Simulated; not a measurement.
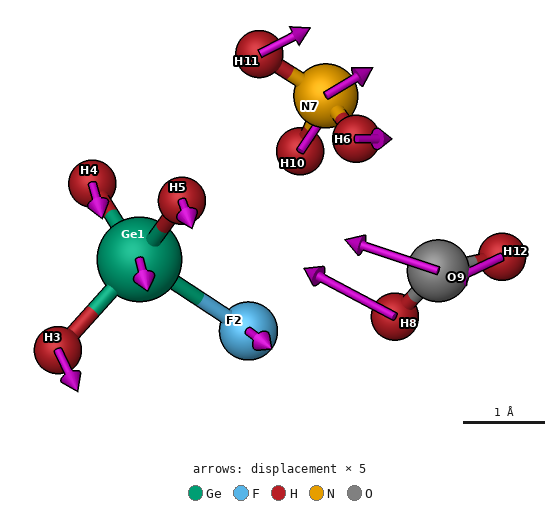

This is a relaxation of GeNH8OF. The starting structure is drawn; purple arrows show the displacements, 5 times their true length. The two geometries are superimposed by the best rigid fit.

Style: ball-and-stick. Shown from a free direction.

The run was meant to prepare an end point of a later path (reaction) calculation, from a guessed geometry; whether the relaxed structure still is that end point isn't judged here.

These are results of RKS PBE-D4/def2-SVP, not measurements.

Input
```yaml
crystal:
  periodic: [false, false, false]
  atoms:
    - { symbol: Ge, position_ang: [-0.758583, -0.256678, -1.565606] }
    - { symbol: F, position_ang: [0.942948, 0.134815, -1.240644] }
    - { symbol: H, position_ang: [-0.709566, -0.932496, -2.962193] }
    - { symbol: H, position_ang: [-1.532472, 1.080948, -1.627865] }
    - { symbol: H, position_ang: [-1.251807, -1.229944, -0.473383] }
    - { symbol: H, position_ang: [-0.027659, 0.31244, 1.366389] }
    - { symbol: "N", position_ang: [-0.451365, 1.240613, 1.262483] }
    - { symbol: H, position_ang: [1.698603, -0.977749, 0.469044] }
    - { symbol: O, position_ang: [1.496082, -1.364891, 1.342045] }
    - { symbol: H, position_ang: [0.006471, 1.688233, 0.460609] }
    - { symbol: H, position_ang: [-1.44094, 1.112486, 1.025842] }
    - { symbol: H, position_ang: [2.028287, -0.807777, 1.943278] }
basis:
  gaussian: { orbitals: def2-SVP }
hamiltonian:
  xc: pbe
  dispersion: d4
relax:
  f_tol: 0.03
  max_steps: 50
output:
  orbitals: {}
```

Run as
```bash
dft run input.yaml --threads 2 --pin off --max-ram 3072MiB --backend cpu --events-out ev --progress --plain --runs-dir out
```

Question: What happened in the run?

Answer: The energy falls by 0.062 eV in 5 accepted moves (6 points after the start). Largest force component: 0.23 eV/Å at the start, 0.022 eV/Å at the end. The line search rejected the trial step at point 5 of the run, counted from 0. H8 moves most after the best rigid fit: 0.29 Å. By element the largest moves are H 0.29 Å, O 0.26 Å, N 0.14 Å, Ge 0.11 Å, F 0.10 Å. Some distances before and after: Ge1–F2 1.776 → 1.788 Å, H6–N7 1.026 → 1.034 Å, H8–O9 0.976 → 0.983 Å. The run took 11 s on 2 threads of Intel(R) Xeon(R) Platinum 8488C (Sapphire Rapids), with other jobs on the host, peak memory 0.17 GiB.
